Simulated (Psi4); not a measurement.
## Geometry relaxation of GeHF2 (part 1 of 4)

- system: GeHF2, multiplicity 2, SMILES [F][GeH][F]
- method: B3LYP/def2-SVP, UKS, dispersion D3(BJ) (Psi4 1.11)

The geometry comes from this level: PBE0-D4/def2-TZVP.

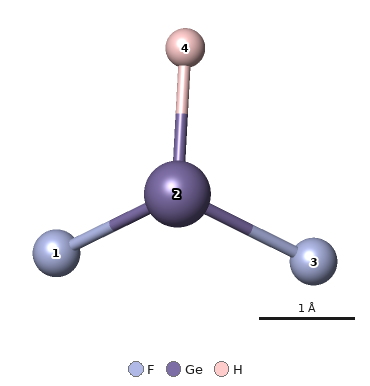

Figure 1. The structure as given in the input (ball-and-stick view, seen at a tilt; atoms are numbered from 1 in the order of the input). Sticks mark near contacts. Bond lengths as drawn: F–Ge 1.73 Å and Ge–H 1.56 Å.

The input (calc.in):
```
memory 1600 MB

molecule molecule1 {
  0 2
  F     -0.250300    -0.050400     1.551900
  Ge     0.499400    -0.086500    -0.009500
  F     -0.446800    -1.234800    -0.896800
  H      0.253200     1.311400    -0.665800
  symmetry c1
}

set {
  reference uks
}

result = optimize("b3lyp-d3(bj)/def2-SVP")
```

Run on 1 thread of Intel Xeon (Sapphire Rapids), 16 GiB of memory available, shared host.

Launch command:
```bash
psi4 -i calc.in -o calc.out -n 1
```

What the program printed:
```
Psi4 1.11 release

gradient() will perform analytic gradient computation.

   => Loading Basis Set <=

    Name: DEF2-SVP
    Role: ORBITAL
    Keyword: BASIS

   => B3LYP-D3(BJ): Empirical Dispersion <=

        s6 =       1.000000
        s8 =       1.988900
        a1 =       0.398100
        a2 =       4.421100

         ---------------------------------------------------------
                                   SCF
                              UKS Reference
                        1 Threads,   1525 MiB Core
         ---------------------------------------------------------

  ==> Geometry <==

    Molecular point group: c1
    Full point group: C1

    Geometry (in Angstrom), charge = 0, multiplicity = 2:

       Center              X                  Y                   Z               Mass
    ------------   -----------------  -----------------  -----------------  -----------------
         F           -0.462188060081     0.210738424457     1.453848076324    18.998403162730
         GE           0.287511939919     0.174638424457    -0.107551923676    73.921177761000
         F           -0.658688060081    -0.973661575543    -0.994851923676    18.998403162730
         H            0.041311939919     1.572538424457    -0.763851923676     1.007825032230

  Running in c1 symmetry.

  Rotational constants: A =      0.53067  B =      0.23263  C =      0.16757 [cm^-1]
  Rotational constants: A =  15909.00696  B =   6974.04398  C =   5023.51507 [MHz]
  Nuclear repulsion =  206.082072780868685

  Charge       = 0
  Multiplicity = 2
  Electrons    = 51
  Nalpha       = 26
  Nbeta        = 25

  ==> Algorithm <==

  SCF Algorithm Type is DF.
  DIIS enabled.
  MOM disabled.
  Fractional occupation disabled.
  Guess Type is SAD.
  Energy threshold   = 1.00e-08
  Density threshold  = 1.00e-08
  Integral threshold = 1.00e-12

  ==> Primary Basis <==

  Basis Set: DEF2-SVP
    Blend: DEF2-SVP
    Number of shells: 27
    Number of basis functions: 65
    Number of Cartesian functions: 70
    Spherical Harmonics?: true
    Max angular momentum: 2

  ==> DFT Potential <==

   => LibXC <=

    Version 7.1.2

   => Composite Functional: B3LYP-D3BJ2B <=

    B3LYP-d3bj2b Hyb-GGA Exchange-Correlation Functional

    Deriv               =              1
    GGA                 =           TRUE
    Meta                =          FALSE

    Exchange Hybrid     =           TRUE
    MP2 Hybrid          =          FALSE

   => Exchange Functionals <=

    0.0800   Slater exchange
    0.7200         Becke 88

   => Exact (HF) Exchange <=

    0.2000               HF

   => Correlation Functionals <=

    0.1900   Vosko, Wilk & Nusair (VWN5_RPA)
    0.8100   Lee, Yang & Parr

   => LibXC Density Thresholds  <==

    XC_HYB_GGA_XC_B3LYP:  1.00E-15

   => Molecular Quadrature <=

    Radial Scheme          =       TREUTLER
    Pruning Scheme         =           NONE
    Nuclear Scheme         =       TREUTLER

    Blocking Scheme        =         OCTREE
    BS radius alpha        =              1
    Pruning alpha          =              1
    Radial Points          =             75
    Spherical Points       =            302
    Total Points           =          87221
    Total Blocks           =            710
    Max Points             =            256
    Max Functions          =             63
    Weights Tolerance      =       1.00E-15

   => Loading Basis Set <=

    Name: (DEF2-SVP AUX)
    Role: JKFIT
    Keyword: DF_BASIS_SCF

  ==> Integral Setup <==

  DFHelper Memory: AOs need 0.016 GiB; user supplied 0.992 GiB.
  SCF_SUBTYPE=INCORE selected. In-core MEM_DF algorithm will be used.
  Using in-core AOs.

  ==> MemDFJK: Density-Fitted J/K Matrices <==

    J tasked:                   Yes
    K tasked:                   Yes
    wK tasked:                   No
    Memory [MiB]:              1015
    Algorithm:                 Core
    Schwarz Cutoff:           1E-12
    Mask sparsity (%):       1.0888
    Fitting Condition:        1E-10

   => Auxiliary Basis Set <=

  Basis Set: (DEF2-SVP AUX)
    Blend: DEF2-UNIVERSAL-JKFIT
    Number of shells: 116
    Number of basis functions: 438
    Number of Cartesian functions: 577
    Spherical Harmonics?: true
    Max angular momentum: 5

  Cached 100.0% of DFT collocation blocks in 0.126 [GiB].

  Minimum eigenvalue in the overlap matrix is 3.5982595831E-02.
  Reciprocal condition number of the overlap matrix is 1.0753968640E-02.
    Using symmetric orthogonalization.

  ==> Pre-Iterations <==

  SCF Guess: Superposition of Atomic Densities via on-the-fly atomic UHF (no occupation information).

   -------------------------
    Irrep   Nso     Nmo
   -------------------------
     A         65      65
   -------------------------
    Total      65      65
   -------------------------

  ==> Iterations <==

                           Total Energy        Delta E     RMS |[F,P]|

   @DF-UKS iter SAD: -2273.35394677469867   -2.27335e+03   0.00000e+00
   @DF-UKS iter   1: -2275.77255064320798   -2.41860e+00   3.56963e-02 DIIS/ADIIS
   @DF-UKS iter   2: -2274.62539808564088    1.14715e+00   5.93076e-02 DIIS/ADIIS
   @DF-UKS iter   3: -2276.92489127873569   -2.29949e+00   4.03390e-03 DIIS/ADIIS
   @DF-UKS iter   4: -2276.93124900470457   -6.35773e-03   2.38017e-03 DIIS/ADIIS
   @DF-UKS iter   5: -2276.93921483276108   -7.96583e-03   1.26092e-04 DIIS/ADIIS
   @DF-UKS iter   6: -2276.93924626796161   -3.14352e-05   3.54724e-05 DIIS
   @DF-UKS iter   7: -2276.93925009994518   -3.83198e-06   6.87856e-06 DIIS
   @DF-UKS iter   8: -2276.93925025289764   -1.52952e-07   1.57681e-06 DIIS
   @DF-UKS iter   9: -2276.93925026393572   -1.10381e-08   3.59669e-07 DIIS
   @DF-UKS iter  10: -2276.93925026467559   -7.39874e-10   2.85734e-07 DIIS
   @DF-UKS iter  11: -2276.93925026481247   -1.36879e-10   1.09924e-07 DIIS
   @DF-UKS iter  12: -2276.93925026484203   -2.95586e-11   1.55340e-08 DIIS
   @DF-UKS iter  13: -2276.93925026484430   -2.27374e-12   2.83773e-09 DIIS
  Energy and wave function converged.

  ==> Post-Iterations <==

   Electrons on quadrature grid:
      Nalpha   =   25.9999876304 ; deviation = -1.237e-05
      Nbeta    =   24.9999904777 ; deviation = -9.522e-06
      Ntotal   =   50.9999781081 ; deviation = -2.189e-05

   @Spin Contamination Metric:   2.837944605E-03
   @S^2 Expected:                7.500000000E-01
   @S^2 Observed:                7.528379446E-01
   @S   Expected:                5.000000000E-01
   @S   Observed:                5.000000000E-01

    Orbital Energies [Eh]
    ---------------------

    Alpha Occupied:

       1A   -398.762572     2A    -49.825650     3A    -44.360613
       4A    -44.359636     5A    -44.359196     6A    -24.673800
       7A    -24.673745     8A     -6.281069     9A     -4.455870
      10A     -4.454932    11A     -4.452237    12A     -1.292725
      13A     -1.284252    14A     -1.276507    15A     -1.275503
      16A     -1.274431    17A     -1.145019    18A     -1.120617
      19A     -0.578283    20A     -0.465662    21A     -0.457383
      22A     -0.436259    23A     -0.411172    24A     -0.399628
      25A     -0.394469    26A     -0.261562

    Alpha Virtual:

      27A     -0.001389    28A      0.017445    29A      0.057254
      30A      0.149076    31A      0.276438    32A      0.339512
      33A      0.342081    34A      0.393556    35A      0.396698
      36A      0.439571    37A      0.462469    38A      0.648400
      39A      0.757110    40A      1.184080    41A      1.194782
      42A      1.212187    43A      1.258699    44A      1.264961
      45A      1.308553    46A      1.493026    47A      1.525989
      48A      1.687351    49A      1.750826    50A      1.825582
      51A      2.251936    52A      2.288023    53A      2.343561
      54A      2.365757    55A      2.490305    56A      3.050419
      57A      3.069212    58A      3.072741    59A      3.084580
      60A      3.100108    61A      3.134958    62A      3.139605
      63A      3.213175    64A      3.397342    65A      3.531090

    Beta Occupied:

       1A   -398.761217     2A    -49.824774     3A    -44.359063
       4A    -44.358971     5A    -44.358443     6A    -24.670735
       7A    -24.670682     8A     -6.278643     9A     -4.453851
      10A     -4.451947    11A     -4.450582    12A     -1.290515
      13A     -1.281363    14A     -1.272902    15A     -1.272853
      16A     -1.271868    17A     -1.138130    18A     -1.113974
      19A     -0.561582    20A     -0.456152    21A     -0.444733
      22A     -0.424079    23A     -0.400490    24A     -0.397024
      25A     -0.380406

    Beta Virtual:

      26A     -0.154997    27A      0.012085    28A      0.028501
      29A      0.077786    30A      0.157630    31A      0.292652
      32A      0.346903    33A      0.350137    34A      0.414881
      35A      0.417146    36A      0.460810    37A      0.485114
      38A      0.658407    39A      0.783289    40A      1.187044
      41A      1.204727    42A      1.215193    43A      1.260845
      44A      1.274288    45A      1.314174    46A      1.516724
      47A      1.553713    48A      1.697446    49A      1.756183
      50A      1.849661    51A      2.259407    52A      2.301523
      53A      2.352934    54A      2.373215    55A      2.503802
      56A      3.054363    57A      3.073272    58A      3.078825
      59A      3.089012    60A      3.104334    61A      3.141031
      62A      3.146949    63A      3.217749    64A      3.403113
      65A      3.536655

    Final Occupation by Irrep:
              A
    DOCC [    25 ]
    SOCC [     1 ]
    NA   [    26 ]
    NB   [    25 ]

  @DF-UKS Final Energy: -2276.93925026484430

   => Energetics <=

    Nuclear Repulsion Energy =            206.0820727808686854
    One-Electron Energy =               -3583.9030799322736129
    Two-Electron Energy =                1181.7528435721162623
    DFT Exchange-Correlation Energy =     -80.8682636728069184
    Empirical Dispersion Energy =          -0.0028230127489662
    VV10 Nonlocal Energy =                  0.0000000000000000
    Total Energy =                      -2276.9392502648447589

  UHF NO Occupations:
  HONO-2 :   24  A 1.9998209
  HONO-1 :   25  A 1.9988918
  HONO-0 :   26  A 1.0000000
  LUNO+0 :   27  A 0.0011082
  LUNO+1 :   28  A 0.0001791
  LUNO+2 :   29  A 0.0000773
  LUNO+3 :   30  A 0.0000210

Computation Completed

Properties will be evaluated at   0.000000,   0.000000,   0.000000 [a0]

Properties computed using the SCF density matrix

 Multipole Moments:

 ------------------------------------------------------------------------------------
     Multipole            Electronic (a.u.)      Nuclear  (a.u.)        Total (a.u.)
 ------------------------------------------------------------------------------------

 L = 1.  Multiply by 2.5417464519 to convert [e a0] to [Debye]
 Dipole X            :          2.3200640           -1.5990694            0.7209947
 Dipole Y            :         -0.0539700            0.5568260            0.5028560
 Dipole Z            :         -0.1602971           -0.1408755           -0.3011726
 Magnitude           :                                                    0.9291945

 ------------------------------------------------------------------------------------

	total time  =          6 seconds =       0.10 minutes

         ------------------------------------------------------------
                                   SCF GRAD
         ------------------------------------------------------------

  ==> Geometry <==

    Molecular point group: c1
    Full point group: C1

    Geometry (in Angstrom), charge = 0, multiplicity = 2:

       Center              X                  Y                   Z               Mass
    ------------   -----------------  -----------------  -----------------  -----------------
         F           -0.462188060081     0.210738424457     1.453848076324    18.998403162730
         GE           0.287511939919     0.174638424457    -0.107551923676    73.921177761000
         F           -0.658688060081    -0.973661575543    -0.994851923676    18.998403162730
         H            0.041311939919     1.572538424457    -0.763851923676     1.007825032230

  Nuclear repulsion =  206.082072780868685

  ==> Basis Set <==

  Basis Set: DEF2-SVP
    Blend: DEF2-SVP
    Number of shells: 27
    Number of basis functions: 65
    Number of Cartesian functions: 70
    Spherical Harmonics?: true
    Max angular momentum: 2

  ==> DFJKGrad: Density-Fitted SCF Gradients <==

    Gradient:                    1
    J tasked:                  Yes
    K tasked:                  Yes
    wK tasked:                  No
    Integrals threads:           1
    Memory [MiB]:             1144
    Schwarz Cutoff:          1E-12
    Fitting Condition:       1E-10

   => Auxiliary Basis Set <=

  Basis Set: (DEF2-SVP AUX)
    Blend: DEF2-UNIVERSAL-JKFIT
    Number of shells: 116
    Number of basis functions: 438
    Number of Cartesian functions: 577
    Spherical Harmonics?: true
    Max angular momentum: 5

   => Molecular Quadrature <=

    Radial Scheme          =       TREUTLER
    Pruning Scheme         =           NONE
    Nuclear Scheme         =       TREUTLER

    Blocking Scheme        =         OCTREE
    BS radius alpha        =              1
    Pruning alpha          =              1
    Radial Points          =             75
    Spherical Points       =            302
    Total Points           =          87221
    Total Blocks           =            710
    Max Points             =            256
    Max Functions          =             63
    Weights Tolerance      =       1.00E-15

  -Total Gradient:
     Atom            X                  Y                   Z
    ------   -----------------  -----------------  -----------------
       1        0.003394519736    -0.000471845518    -0.007116480154
       2       -0.008459495750    -0.001756900392     0.001507226678
       3        0.004322104981     0.005056209464     0.004299084011
       4        0.000713419815    -0.003028129422     0.001409749070

	total time  =          0 seconds =       0.00 minutes

    			-----------------------------------------

    			 OPTKING 3.0: for geometry optimizations

    			        with contributions from

    			-----------------------------------------

	                            ===> Fragment 1 <==

	 Z (Atomic Numbers)          Masses                          Geom
	       9.000000            18.998403         -0.87340885  0.39823791  2.74737469
	      32.000000            73.921178          0.54331882  0.33001879 -0.20324368
	       9.000000            18.998403         -1.24474004 -1.83995372 -1.87999767
	       1.000000             1.007825          0.07806825  2.97166694 -1.44347094

	 - Coordinate -           - BOHR/RAD -       - ANG/DEG -
	 R(1,2)           =         3.273823           1.732433
	 R(2,3)           =         3.273750           1.732394
	 R(2,4)           =         2.955153           1.563799
	 B(1,2,3)         =         1.812207         103.831804
	 B(1,2,4)         =         1.866584         106.947367
	 B(3,2,4)         =         1.866673         106.952460
	 O(1,2,3,4)       =        -1.107468         -63.453236
	 O(3,2,1,4)       =         1.107414          63.450129
	 O(4,2,1,3)       =        -1.078507         -61.793880

	        --- Internal Coordinate Step in ANG or DEG, aJ/ANG or AJ/DEG ---
	-------------------------------------------------------------------------------
	           Coordinate      Previous         Force          Change          New
	           ----------      --------        ------          ------        ------
	               R(1,2)       1.73243        0.06520        0.01296       1.74540
	               R(2,3)       1.73239        0.06537        0.01300       1.74539
	               R(2,4)       1.56380        0.02772        0.01237       1.57617
	             B(1,2,3)     103.83180        0.00004        0.13130     103.96311
	             B(1,2,4)     106.94737       -0.00002       -0.12158     106.82579
	             B(3,2,4)     106.95246       -0.00002       -0.12401     106.82845
	           O(1,2,3,4)     -63.45324        0.00000       -0.04290     -63.49614
	           O(3,2,1,4)      63.45013       -0.00000        0.04439      63.49452
	           O(4,2,1,3)     -61.79388       -0.00003       -0.17132     -61.96520
	-------------------------------------------------------------------------------

	                                 ==> Convergence Check <==

	Measures of convergence in internal coordinates in au.

	Criteria marked as inactive (o), active & met (*), and active & unmet ( ).

	----------------------------------------------------------------------------------------------~
	   Step    Total Energy     Delta E     Max Force     RMS Force      Max Disp      RMS Disp   ~
	----------------------------------------------------------------------------------------------~
	  Convergence Criteria     1.00e-06 *    3.00e-04 *             o    1.20e-03 *             o~
	----------------------------------------------------------------------------------------------~
	     1   -2276.93925026   -2.28e+03      7.93e-03      3.91e-03 o    2.46e-02      1.40e-02 o  ~
	----------------------------------------------------------------------------------------------

Next Geometry in Ang
	Fragment 1 (Ang)

	    F  -0.4637887819   0.2121497398   1.4660425808
	   Ge   0.2915763711   0.1727457897  -0.1069428365
	    F  -0.6619451882  -0.9821873657  -1.0032232666
	    H   0.0421053586   1.5815455340  -0.7682841723

    Structure for next step:
    Molecular point group: c1
    Full point group: C1

    Geometry (in Angstrom), charge = 0, multiplicity = 2:
```

Run time: the Psi4 run behind this (4 atoms in its input) took 20 s of wall time on one thread of Intel Xeon Platinum 8488C (Sapphire Rapids). The machine was shared with other jobs, which can slow a run.
